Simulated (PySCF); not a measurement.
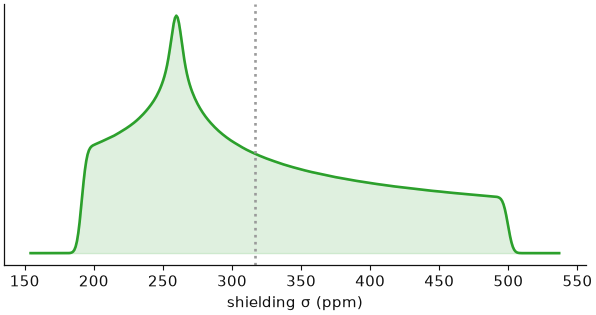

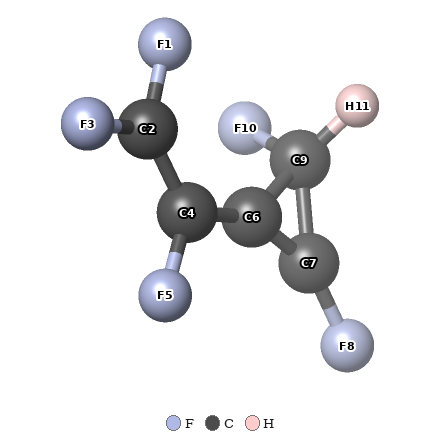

Static powder pattern (¹⁹F) from GIAO shielding tensors of C₅HF₅, SMILES FC(F)=C(F)C1=C(F)[C@H]1F, PBE0/pcSseg-1 (IEF-PCM acetonitrile) in PySCF, at a PBE0-D3(BJ)/def2-SVP geometry (no frequency check); absolute shielding, one fixed geometry of the isolated molecule without any motion, no dipolar terms. The dotted line is the isotropic value; skew is 3(σiso − σ22)/span.

> The pattern belongs to F8. Give the principal values, span and skew.

F8: σ11, σ22, σ33 = 191, 260, 500 ppm, isotropic 317, span 308 ppm, skew 0.56.

Caveats: one conformer of a flexible molecule.

Timing: the PBE0/pcSseg-1 NMR shielding run behind this (11 atoms in its input) took 22 s on one thread of Intel Xeon Platinum 8488C, with a peak memory of 0.87 GiB. The host was shared with other jobs, which can slow a run.
